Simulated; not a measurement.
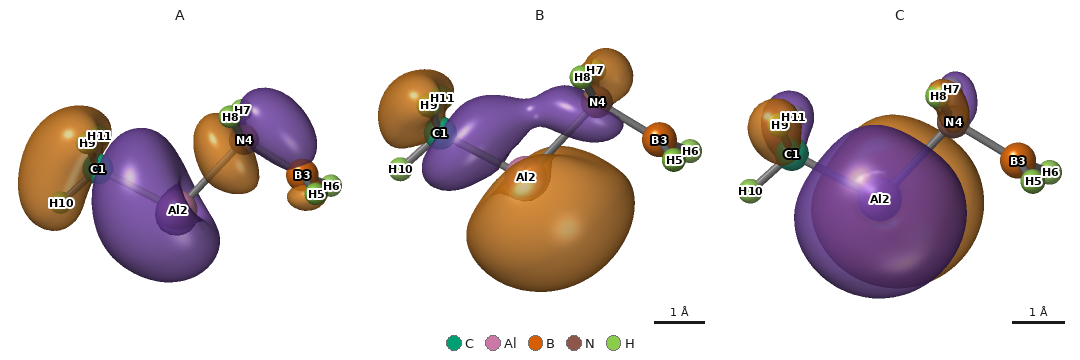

Figure 1: CH7AlBN (charge +1, doublet). Three frontier orbitals at ±0.08 Å⁻³ᐟ² (orange and purple are the two phases), in no order.

Geometry: PBE0-D3(BJ)/def2-SVP.

These are results of isolated molecule in a Gaussian basis; Kohn-Sham density functional theory, functional PBE0, not measurements.

Input

```
crystal:
  periodic: [false, false, false]
  atoms:
    - {symbol: C, position_ang: [0.566461, -1.207900, 0.970678]}
    - {symbol: Al, position_ang: [1.483653, 0.174501, -0.038242]}
    - {symbol: B, position_ang: [1.017283, 1.694963, -2.380458]}
    - {symbol: "N", position_ang: [0.251995, 0.647231, -1.681965]}
    - {symbol: H, position_ang: [0.843791, 2.829999, -2.033402]}
    - {symbol: H, position_ang: [1.822785, 1.340160, -3.195411]}
    - {symbol: H, position_ang: [0.118645, -0.226183, -2.203791]}
    - {symbol: H, position_ang: [-0.649896, 0.942753, -1.291886]}
    - {symbol: H, position_ang: [-0.414961, -0.835941, 1.312437]}
    - {symbol: H, position_ang: [1.152356, -1.511045, 1.851232]}
    - {symbol: H, position_ang: [0.404769, -2.094641, 0.333596]}
basis:
  gaussian: {orbitals: def2-TZVPD}
total_charge: 1
magnetization: {spin_polarized: true, initial_magnetization: 1}
hamiltonian: {xc: {name: PBE0}}
output: {forces: true, orbitals: {seedname: orbitals}}
```

Command:

```sh
dft run input.yaml --threads 2 --pin off --max-ram 4350MiB --events-out events.jsonl --progress --plain --runs-dir runs
```

Which picture is the HOMO−1, the HOMO and the LUMO? All are α orbitals.

Answer. A is the HOMO−1 (α) (−14.35 eV). By Hirshfeld shares it lies mainly on C1 (about 40 %), Al2 (about 30 %), N4 (about 15 %) and H10 (about 5 %). B is the HOMO (α) (−11.20 eV). It lies mainly on Al2 (about 70 %), C1 (about 15 %) and N4 (about 5 %). C is the LUMO (α) (−6.68 eV). It lies mainly on Al2 (about 80 %).

What is the gap between the highest occupied and lowest empty α orbitals?

Answer. 4.52 eV between the orbital energies.

The run behind this (11 atoms in its input) took 8.4 s on 2 threads of Arm Neoverse V1. The host was shared with other jobs. The program was a development build.
